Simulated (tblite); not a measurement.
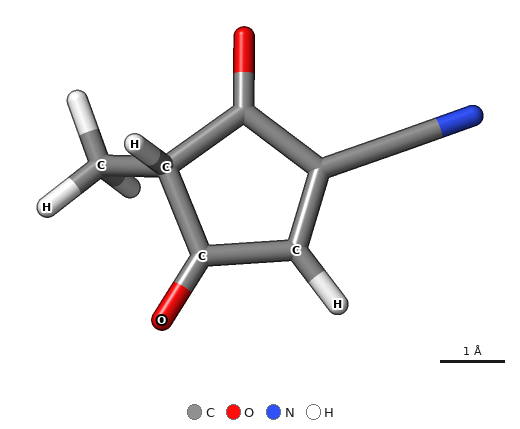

**Figure 1.** The input geometry (stick view, seen at a tilt). Bond lengths as drawn: C–C 1.34 to 1.53 Å, C–H 1.08 to 1.10 Å, C–N 1.15 Å and C–O 1.20 Å.

# Molecular dynamics, with input and output: C₇H₅NO₂ (part 1 of 3)

The run: molecular dynamics of C₇H₅NO₂, SMILES C[C@H]1C(=O)C=C(C#N)C1=O. Method and program: GFN2-xTB Langevin dynamics, gas phase (tblite 0.8.0).

### What the program printed
```
t/fs     T/K      E/eV
    0.0   239.3   -775.73238
   25.0   125.3   -775.42366
   50.0   219.6   -775.41603
   75.0   195.0   -775.29841
  100.0   212.9   -775.32532
  125.0   292.3   -775.23561
  150.0   290.7   -775.19425
  175.0   290.0   -775.18791
  200.0   341.5   -775.12317
  225.0   325.6   -775.10304
  250.0   458.7   -775.13536
  275.0   399.4   -774.95909
  300.0   351.3   -774.81503
  325.0   444.1   -775.03768
  350.0   329.6   -774.90578
  375.0   477.5   -775.01808
  400.0   433.9   -774.82015
  425.0   444.5   -775.04726
  450.0   405.4   -775.06224
  475.0   399.8   -775.16005
  500.0   354.2   -775.19652
  525.0   427.1   -775.16287
  550.0   427.2   -775.01704
  575.0   418.6   -775.09502
  600.0   329.7   -775.01360
  625.0   376.9   -774.87864
  650.0   327.0   -774.90313
  675.0   426.8   -775.07574
  700.0   309.8   -774.76151
  725.0   347.7   -774.82376
  750.0   389.9   -774.99122
  775.0   412.7   -775.24663
  800.0   399.8   -775.22052
  825.0   337.6   -775.08699
  850.0   429.0   -775.16012
  875.0   324.1   -774.96685
  900.0   329.2   -775.04334
  925.0   278.6   -774.84136
  950.0   410.3   -775.20218
  975.0   431.1   -775.17322
 1000.0   412.1   -775.01322
```

### Trajectory as extended XYZ (Å, eV, eV/Å), 41 frames, from step=0 to step=40
```
15
Properties=species:S:1:pos:R:3:forces:R:3 step=0 time_fs=0.0 energy=-775.73238 temperature=239.3
C    -1.8737    0.6592   -0.5779    0.0047  -0.0009   0.0061
C    -0.8208    0.2521    0.4580    0.0062  -0.0028   0.0020
C    -0.5029   -1.2351    0.3999   -0.0030  -0.0035  -0.0051
O    -1.2845   -2.1416    0.5043   -0.0007   0.0045   0.0028
C     0.9548   -1.3604    0.1705   -0.0015   0.0002  -0.0051
C     1.5330   -0.1504    0.0695    0.0006  -0.0001  -0.0027
C     2.8967    0.1143   -0.1525   -0.0057   0.0059   0.0010
N     4.0057    0.3383   -0.3349   -0.0044   0.0000   0.0019
C     0.5106    0.9442    0.2222    0.0047   0.0008  -0.0055
O     0.7133    2.1221    0.1549   -0.0079  -0.0056   0.0011
H    -2.7990    0.1214   -0.3879    0.0028   0.0027  -0.0046
H    -2.0592    1.7283   -0.5156    0.0031  -0.0029  -0.0038
H    -1.5312    0.4211   -1.5831    0.0002   0.0019   0.0060
H    -1.1934    0.5105    1.4548    0.0039  -0.0011   0.0010
H     1.4463   -2.3160    0.0959   -0.0028   0.0009   0.0049
15
Properties=species:S:1:pos:R:3:forces:R:3 step=1 time_fs=25.0 energy=-775.42366 temperature=125.3
C    -1.9417    0.6942   -0.5874   -0.5832   0.5360   0.0392
C    -0.8085    0.2787    0.3352   -0.9336  -0.5815   1.1171
C    -0.4881   -1.2065    0.3789   -0.8675  -1.8238   0.5082
O    -1.2456   -2.1392    0.6199    0.7390   1.4793  -0.4492
C     0.9708   -1.3707    0.1744   -0.8455   1.2920  -0.2702
C     1.5214   -0.1644   -0.0081    0.6074   0.6420   0.2387
C     2.9067    0.1046   -0.1819   -2.2523  -0.4175   0.2500
N     4.0176    0.2957   -0.2829    1.7851   0.3521  -0.2190
C     0.4794    0.9346    0.1791    1.8640   0.2359  -0.9849
O     0.7172    2.1043    0.2156    0.1249   0.5071  -0.0056
H    -2.7976    0.0281   -0.3299    0.4432   0.7701  -0.4744
H    -2.1811    1.7845   -0.4441    0.0299  -1.1596   0.0801
H    -1.6538    0.6019   -1.6359   -0.1191  -0.2986   0.1250
H    -1.0725    0.6042    1.3588   -0.4325  -0.3476   0.0165
H     1.4697   -2.2843    0.1224    0.4402  -1.1859   0.0285
15
Properties=species:S:1:pos:R:3:forces:R:3 step=2 time_fs=50.0 energy=-775.41603 temperature=219.6
C    -1.9483    0.7073   -0.6044    1.2528   0.9602   0.4156
C    -0.8366    0.2199    0.3736    0.1627   1.1316  -0.2707
C    -0.5003   -1.2565    0.3609   -0.3767   1.1559   0.1998
O    -1.2630   -2.1050    0.6910   -0.7740  -1.3968   0.0927
C     0.9147   -1.3694    0.1105    2.5265  -1.0660  -0.0716
C     1.5274   -0.1696   -0.0092    0.4084   0.0087  -0.2584
C     2.9253    0.1132   -0.1380   -0.8599  -0.3409  -0.0066
N     4.0412    0.3457   -0.2504   -0.0823   0.0069   0.0239
C     0.5132    0.9295    0.0955   -0.4888  -0.7538   0.7936
O     0.7376    2.0943    0.1919    0.0189   0.6360  -0.3415
H    -2.8898    0.2031   -0.4785   -0.0344  -0.2301   0.0020
H    -2.0751    1.7978   -0.4534   -0.1383  -0.5773   0.1564
H    -1.5430    0.6350   -1.6147   -0.3361  -0.4086  -0.0260
H    -1.0513    0.4866    1.4339   -0.3111  -0.0959  -0.5507
H     1.5143   -2.3232    0.1644   -0.9677   0.9701  -0.1584
15
Properties=species:S:1:pos:R:3:forces:R:3 step=3 time_fs=75.0 energy=-775.29841 temperature=195.0
C    -1.8316    0.6922   -0.6685    2.7595  -0.6459   0.8291
C    -0.7672    0.2570    0.4313   -0.9634   0.1232   0.1043
C    -0.5137   -1.2216    0.4497   -0.0724  -0.0990  -1.0350
O    -1.3511   -2.0513    0.6488   -0.2864  -0.7511   0.2850
C     0.8935   -1.4366    0.0670    1.0310   0.2159  -0.1647
C     1.5178   -0.2336   -0.0066    0.7886  -0.1568   0.1952
C     2.8878    0.0804   -0.1567    0.5660   0.0111  -0.0377
N     3.9877    0.4232   -0.1779   -0.7249  -0.3067  -0.0732
C     0.5964    0.9031    0.2231   -1.7230   0.6222  -0.4066
O     0.7273    2.0929    0.0894    0.7542  -0.4979   0.1848
H    -2.7258    0.2546   -0.4260   -2.0782  -1.0272   0.4439
H    -1.8907    1.7251   -0.6458   -0.2707   2.0780   0.3188
H    -1.5443    0.4618   -1.6711    0.4245  -0.6435  -0.4932
H    -1.2287    0.4430    1.4245    0.2734   0.5292  -0.4558
H     1.3859   -2.3965   -0.1490   -0.4783   0.5482   0.3053
15
Properties=species:S:1:pos:R:3:forces:R:3 step=4 time_fs=100.0 energy=-775.32532 temperature=212.9
C    -1.7326    0.7116   -0.5949   -1.0420  -1.0026  -1.3342
C    -0.8134    0.3113    0.5339    0.7860  -0.5142  -0.7189
C    -0.6050   -1.1917    0.4085    0.1244  -1.9093   0.6131
O    -1.4337   -2.0827    0.5486    1.3856   1.6031  -0.3523
C     0.8923   -1.4217    0.1366   -1.3633   1.3650   0.1771
C     1.5268   -0.2398    0.0552    0.0865  -0.4779  -0.3686
C     2.8902    0.0555   -0.1473    1.9200   1.0038   0.4505
N     3.9768    0.4770   -0.1446   -2.0487  -1.0501  -0.2338
C     0.5708    0.8732    0.1646   -0.3642   1.1258   0.9681
O     0.8436    2.0278   -0.0178   -0.2572   0.0546  -0.0406
H    -2.7229    0.2180   -0.4482    0.6570   0.3437  -0.1960
H    -1.9048    1.7674   -0.7396    0.2157   0.2362   0.3158
H    -1.2877    0.3127   -1.5489   -0.5550   0.3890   0.6866
H    -1.2350    0.5624    1.5041    0.2736   0.2401   0.0620
H     1.4014   -2.3225    0.0176    0.1818  -1.4073  -0.0288
15
Properties=species:S:1:pos:R:3:forces:R:3 step=5 time_fs=125.0 energy=-775.23561 temperature=292.3
C    -1.7481    0.7429   -0.5625   -2.1366   1.5104   0.1623
C    -0.7496    0.2921    0.4783   -0.3236   0.2853   0.2961
C    -0.5558   -1.2167    0.4403   -0.0524   0.5026  -0.7025
O    -1.4251   -2.0395    0.4149   -0.3944  -0.3144   0.3325
C     0.8733   -1.4841    0.2102   -0.0276  -0.0337   0.3779
C     1.5265   -0.3188    0.0792   -0.4335   0.7546   0.6005
C     2.8429    0.0972   -0.0189   -0.0648  -1.0405  -0.4438
N     3.9083    0.4570   -0.1884    1.2503   0.5214  -0.0023
C     0.5932    0.9066    0.1938    0.1947  -0.5002  -0.6066
O     0.8805    2.0439   -0.0764   -0.2522  -0.8182   0.4680
H    -2.7674    0.2924   -0.2899    1.4194   0.3433  -0.8074
H    -1.9199    1.8848   -0.4286    0.4565  -1.7399  -0.5145
H    -1.4299    0.5229   -1.5964   -0.3803   0.0791   0.6450
H    -1.1740    0.6259    1.4226    0.2213  -0.0808   0.3827
H     1.1434   -2.5374    0.2250    0.5232   0.5309  -0.1879
15
Properties=species:S:1:pos:R:3:forces:R:3 step=6 time_fs=150.0 energy=-775.19425 temperature=290.7
C    -1.8613    0.8184   -0.5786    1.8565   0.5179   1.2116
C    -0.7923    0.2977    0.4532   -0.5574   0.5249  -0.3748
C    -0.5720   -1.2029    0.3591    0.0850   1.0234   0.5360
O    -1.4727   -1.9837    0.3149    0.0589  -0.9529  -0.0958
C     0.9137   -1.4225    0.2711   -0.9629  -2.4451   0.2914
C     1.5828   -0.2762    0.2091   -0.6302  -0.2501  -0.4572
C     2.9240    0.0165   -0.0494   -1.7882  -0.5379   0.8308
N     3.9790    0.4114   -0.1276    2.2677   0.6151  -0.4289
C     0.5702    0.8512    0.1942    0.2756  -1.7973  -0.0964
O     0.8708    1.9492   -0.0585    0.4818   3.1844  -0.5575
H    -2.8571    0.6274   -0.3159   -1.0884  -0.9689   0.2971
H    -1.7933    1.8829   -0.5676    0.2378   1.0101   0.0142
H    -1.5785    0.5231   -1.5526   -0.0605  -0.6763  -0.9297
H    -1.0287    0.7292    1.4403   -0.3286  -0.6684  -0.0567
H     1.2123   -2.5071    0.3024    0.1529   1.4210  -0.1843
15
Properties=species:S:1:pos:R:3:forces:R:3 step=7 time_fs=175.0 energy=-775.18791 temperature=290.0
C    -1.8723    0.8376   -0.5997    1.0413  -1.3350   0.5774
C    -0.7905    0.3239    0.4231   -0.8360  -0.0871  -1.2058
C    -0.6293   -1.2022    0.3467    0.8497   0.0076   0.2377
O    -1.4480   -2.0861    0.2602    0.6096   1.0407   0.0500
C     0.8772   -1.4040    0.3893   -1.2504   1.0290  -0.5952
C     1.5668   -0.2744    0.1993    0.3095   1.4525   0.6165
C     2.9810   -0.0047    0.1312   -0.3100   0.0224  -0.5992
N     4.0736    0.3050   -0.0754   -1.0536  -0.4067   0.4342
C     0.5697    0.9170    0.1611    1.2304   1.4671  -1.8378
O     0.8131    2.0734   -0.1879   -0.4049  -2.6710   1.0684
H    -2.8831    0.7697   -0.2679   -0.5405  -0.6792   0.4626
H    -1.7673    1.8515   -0.8406    0.7248   1.4408  -0.2429
H    -1.7065    0.2421   -1.5018   -0.3159   0.1434   0.0894
H    -0.9096    0.5833    1.4544   -0.9167   0.2450   0.7655
H     1.2222   -2.3751    0.3757    0.8628  -1.6695   0.1792
15
Properties=species:S:1:pos:R:3:forces:R:3 step=8 time_fs=200.0 energy=-775.12317 temperature=341.5
C    -1.8191    0.7897   -0.6716   -3.0172   0.5571   0.8180
C    -0.8090    0.2594    0.3273    0.0302   1.8744  -0.6623
C    -0.4985   -1.1831    0.3266    0.2880  -0.8933  -0.0671
O    -1.3212   -2.0379    0.2533   -0.7365  -1.2400  -0.1001
C     0.9715   -1.3467    0.4421   -0.8685  -0.3991   0.6799
C     1.4900   -0.1271    0.3276    0.5257   0.1417  -0.7796
C     2.8534    0.0162    0.2102    1.7588   0.6050   0.0089
N     3.9881    0.1052    0.0552   -0.1336  -0.0068   0.0554
C     0.4923    0.9458    0.0217    1.2788   0.4034   1.1276
O     0.7839    2.0796   -0.2638   -0.7302  -0.6593  -0.1081
H    -2.8190    0.7928   -0.1243    0.7671  -0.2533  -0.7750
H    -1.7095    1.8856   -0.8712    0.5237  -1.1282  -0.2119
H    -1.9908    0.1688   -1.5706    0.5898   0.5450   0.4878
H    -1.1228    0.4536    1.3627    0.0407   0.3742  -0.1397
H     1.5132   -2.2366    0.7420   -0.3168   0.0793  -0.3337
15
Properties=species:S:1:pos:R:3:forces:R:3 step=9 time_fs=225.0 energy=-775.10304 temperature=325.6
C    -1.9889    0.7193   -0.7856   -1.3311   1.2073   2.4787
C    -0.8971    0.3335    0.2257    1.3517   0.2525   0.6915
C    -0.5533   -1.1673    0.3432   -0.4048  -0.6750  -0.2617
O    -1.2881   -2.1397    0.2601    0.8008   1.5602   0.1009
C     0.9194   -1.2543    0.5164    1.6431  -0.0460  -0.0635
C     1.5967   -0.0890    0.3294   -2.7800   0.7587  -0.0345
C     2.9685    0.0936    0.2972   -0.7812  -0.6870   0.0560
N     4.0909   -0.0660    0.2078    1.5800   0.3301  -0.0508
C     0.5630    1.0230    0.0398   -1.4445  -2.9078   0.2353
O     0.7502    2.1082   -0.3556    0.3889   1.6989  -0.4115
H    -2.9987    0.6246   -0.2466    1.2677   0.0692  -0.7029
H    -1.9463    1.7739   -1.1144    0.3766  -0.6171   0.1920
H    -2.0290    0.0663   -1.5883    0.1866  -1.0377  -1.5209
H    -1.2118    0.6519    1.2560    0.2077  -0.1422  -0.6916
H     1.5535   -2.1475    0.6784   -1.0615   0.2358  -0.0169
15
Properties=species:S:1:pos:R:3:forces:R:3 step=10 time_fs=250.0 energy=-775.13536 temperature=458.7
C    -1.9840    0.5403   -0.8228    0.5295   1.0129  -1.5499
C    -0.8968    0.3728    0.1479    2.1877  -0.7233   2.3028
C    -0.5074   -1.0970    0.3843   -1.7175  -0.5878  -0.1265
O    -1.2559   -2.0481    0.3091    0.0571   0.4070   0.0664
C     0.9017   -1.1908    0.5711    2.0784   1.5283  -0.0923
C     1.5866   -0.0272    0.3431   -2.7601  -0.4794  -0.5519
C     2.9790   -0.0408    0.3438   -2.0113   0.8721   0.0142
N     4.1075   -0.0583    0.3795    2.3558  -0.1134   0.0113
C     0.4907    0.9933   -0.0814    0.9855   1.2265  -0.3432
O     0.7109    2.1146   -0.4724   -0.1852  -0.9103   0.1688
H    -2.9453    0.2877   -0.4621   -0.7456  -0.1822   0.5057
H    -1.9482    1.5758   -1.1681   -0.3584   0.0025  -0.0644
H    -1.7430   -0.0907   -1.6594   -0.2028  -0.2738  -0.6185
H    -1.1508    0.8388    1.1242   -0.1551  -0.2963  -0.1376
H     1.5201   -2.0132    0.7722   -0.0579  -1.4830   0.4152
15
Properties=species:S:1:pos:R:3:forces:R:3 step=11 time_fs=275.0 energy=-774.95909 temperature=399.4
C    -1.8761    0.4554   -0.9083   -0.7028  -0.1791  -3.2573
C    -0.8474    0.4074    0.1085    2.0738  -1.7865   2.3166
C    -0.5151   -1.1099    0.4281    0.6265   2.9314  -0.0385
O    -1.2808   -1.9818    0.2987   -2.0658  -2.3589  -0.1239
C     0.8908   -1.2094    0.7156    1.4561   1.1379  -0.3306
C     1.5339   -0.1065    0.2171   -1.3504   0.5422   0.7081
C     2.9120    0.0695    0.3128    0.0812  -0.7862   0.2080
N     4.0208   -0.1135    0.5323    0.5992   0.4668  -0.1268
C     0.5292    1.0114   -0.1178    0.3141   0.7798  -0.9780
O     0.7697    2.1443   -0.5039   -0.1119  -1.9180   0.6958
H    -2.7073   -0.1481   -0.5522   -0.2119   0.2254  -0.2966
H    -2.0875    1.4988   -0.9884   -0.9217   0.5913  -0.5202
H    -1.5890    0.0794   -1.9897   -0.2499   0.5407   2.1474
H    -1.2819    0.8407    1.0336    0.3506  -0.0914  -0.1849
H     1.3434   -2.0482    1.2145    0.1129  -0.0955  -0.2191
15
Properties=species:S:1:pos:R:3:forces:R:3 step=12 time_fs=300.0 energy=-774.81503 temperature=351.3
C    -1.9078    0.5123   -1.0137    1.8759  -2.6767  -1.7741
C    -0.8815    0.4379    0.1192    1.6506  -1.9658  -0.5908
C    -0.5256   -1.0628    0.4479   -2.9273  -0.3976  -0.5591
O    -1.3346   -1.9872    0.3892    1.3097   1.3388   0.2390
C     0.8842   -1.1574    0.6824    0.9185  -2.5191   0.5367
C     1.5347   -0.0711    0.2348   -0.0282  -0.6088   0.2738
C     2.9220   -0.0103    0.3856    0.4637   0.2261   0.0997
N     4.0348   -0.0686    0.6540    0.0702   0.1331  -0.1834
C     0.5671    0.9563   -0.2042   -1.3970   0.2650   0.8548
O     0.8187    2.0544   -0.5773    0.3282   0.8135  -0.6652
H    -2.6874   -0.3356   -0.8321    1.0733   2.0374  -0.4908
H    -2.1551    1.5171   -1.2014   -1.1701   0.7866   0.1868
H    -1.2967    0.2450   -2.0411   -1.4649   0.1496   2.2108
H    -1.2184    0.8757    1.0390   -0.2506   0.4657   0.3696
H     1.3046   -2.1733    1.0457   -0.4521   1.9521  -0.5077
15
Properties=species:S:1:pos:R:3:forces:R:3 step=13 time_fs=325.0 energy=-775.03768 temperature=444.1
C    -1.8684    0.6545   -1.0501    0.2854  -1.5834   2.1689
C    -0.8004    0.4264    0.0771    0.2408  -1.3055  -0.6691
C    -0.5905   -1.0797    0.4079   -1.2847  -0.1803   0.1937
O    -1.4341   -1.9513    0.5956    1.1388   1.5692  -0.5075
C     0.8532   -1.2615    0.5771   -0.8926  -0.7077   0.1402
C     1.5363   -0.1352    0.3169   -0.4268  -0.2057  -0.3477
C     2.9097   -0.1135    0.4744    0.7132   0.8662   0.0517
N     4.0329    0.0228    0.6515    0.3897  -0.1685  -0.0002
C     0.6301    0.9865   -0.2046   -1.4074  -2.2720   0.7799
O     0.8686    2.0030   -0.7461    0.7494   0.9432  -0.4208
H    -2.7939    0.0614   -0.6877    1.1317   1.7850  -0.7620
H    -1.7897    1.6960   -1.2036   -1.3107   1.1393   0.0723
H    -1.5595    0.2469   -1.9810    0.4129  -0.8270  -0.6153
H    -1.0857    0.8556    1.0326   -0.4377   0.3660   0.0475
H     1.0966   -2.2650    0.9285    0.6980   0.5812  -0.1316
```

Time and hardware: the tblite run behind this (15 atoms in its input) took 13 s on one thread (processor not recorded).
